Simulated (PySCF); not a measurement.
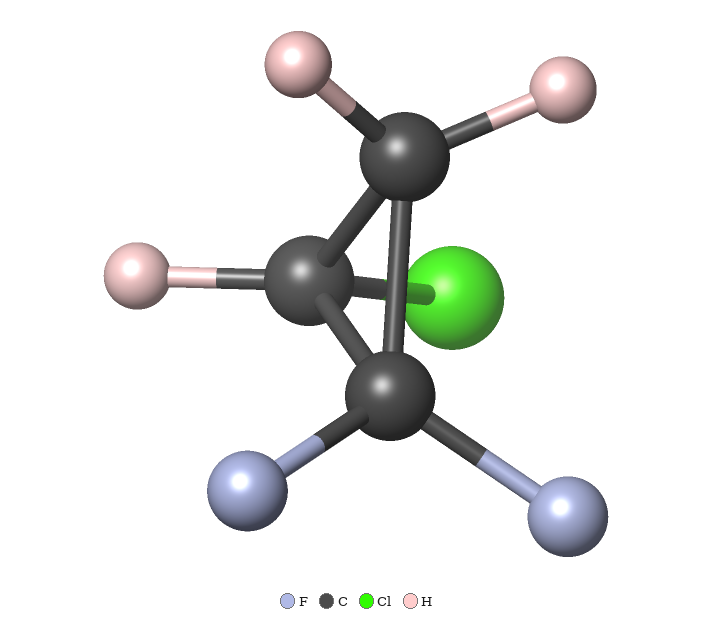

Ball-and-stick drawing of a structure. Every bond is drawn as one stick, whatever its order.

Computed geometry: GFN2-xTB optimisation. No frequency run is at hand to confirm it as a minimum.

Question: What is the molecular formula?

Answer: C3H3ClF2, 9 atoms: 3 carbon, 3 hydrogen, 1 chlorine and 2 fluorine.

Question: How many bonds of each kind are drawn?

Answer: 3 C–C, 3 C–H, 2 C–F, 1 C–Cl.

Question: Name functional groups in it.

Answer: Among them: C–F bond, C–Cl bond.

Question: Give a SMILES string for it.

Answer: FC1(F)C[C@H]1Cl

The parts below concern this one geometry. Atoms keep their numbers from picture to picture.

**Geometry**

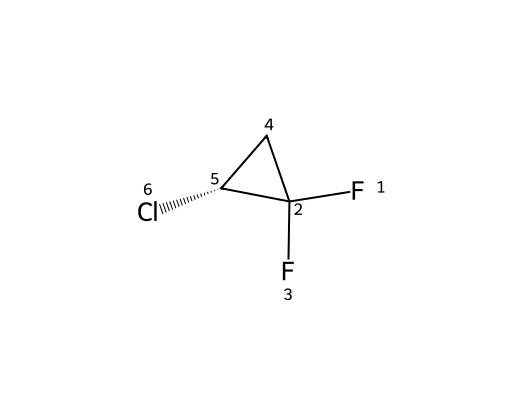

A structural formula, with wedges where it has stereocentres; small numbers name the atoms. The configuration is that of a computed structure (GFN2-xTB).

Question: Assign CIP descriptors.

Answer: C5: R.

**Ring current**

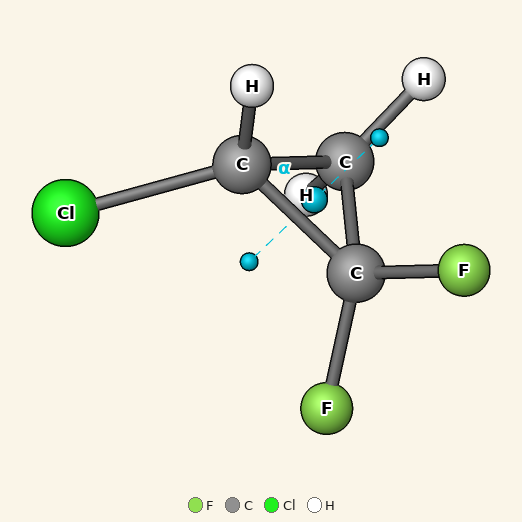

The small points mark where nucleus-independent chemical shifts (NICS) were computed: at the centre of each lettered ring and 1 Å above and below it. No frequency run is at hand to confirm it as a minimum. Level of theory: GIAO PBE0/pcSseg-1 NMR shielding, non-relativistic, gas phase (PySCF 2.14.0).

Give NICS(0), NICS(1) and the out-of-plane component NICS(1)zz for each ring (means of the two sides).

```tsv
ring	members	NICS(0)	NICS(1)	NICS(1)zz
α	C3	−32.3	−6.8	−13.3
```

Values in ppm.

**Electronic properties**

No frequency run is at hand to confirm it as a minimum. Properties computed with PBE0/pcSseg-1, gas phase (PySCF 2.14.0).

Question: What is the dipole moment?

Answer: 2.22 D.

Question: Estimate the HOMO energy (Kohn–Sham orbital).

Answer: −8.26 eV.

Question: Estimate the LUMO energy (Kohn–Sham orbital).

Answer: 0.22 eV.

**NMR shielding**

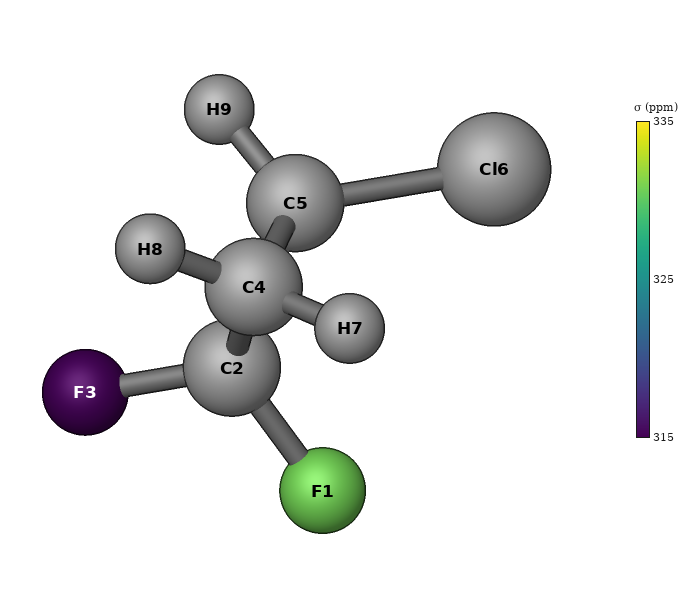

Atoms are coloured by their isotropic NMR shieldings (F only, the others grey). No frequency run is at hand to confirm it as a minimum. Method: GIAO PBE0/pcSseg-1 NMR shielding, non-relativistic, gas phase (PySCF 2.14.0).

Give the isotropic NMR shieldings of the F atoms atom by atom.

```json
{"atom": "F1", "σ (ppm)": "330.8"}
{"atom": "F3", "σ (ppm)": "315.2"}
```

**Charges**

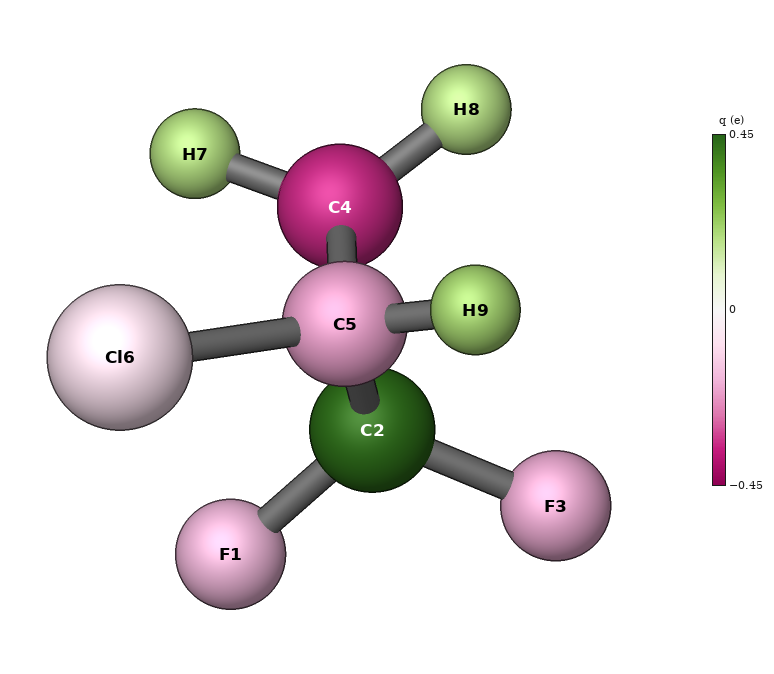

Atoms are coloured by their ESP-fitted charges. No frequency run is at hand to confirm it as a minimum. Properties computed with PBE0/pcSseg-1, gas phase (PySCF 2.14.0).

Question: Which atom carries the highest charge (most positive or least negative)?

Answer: C2 (0.43 e).

Question: And the lowest?

Answer: C4 (−0.34 e).

List the ESP-fitted charges.

```json
{"atom": "F1", "value (e)": "−0.18"}
{"atom": "C2", "value (e)": "0.43"}
{"atom": "F3", "value (e)": "−0.19"}
{"atom": "C4", "value (e)": "−0.34"}
{"atom": "C5", "value (e)": "−0.21"}
{"atom": "Cl6", "value (e)": "−0.08"}
{"atom": "H7", "value (e)": "0.18"}
{"atom": "H8", "value (e)": "0.18"}
{"atom": "H9", "value (e)": "0.20"}
```

The PBE0/pcSseg-1 NMR shielding run behind this (9 atoms in its input) took 9.9 s of wall time on one thread (processor not recorded).
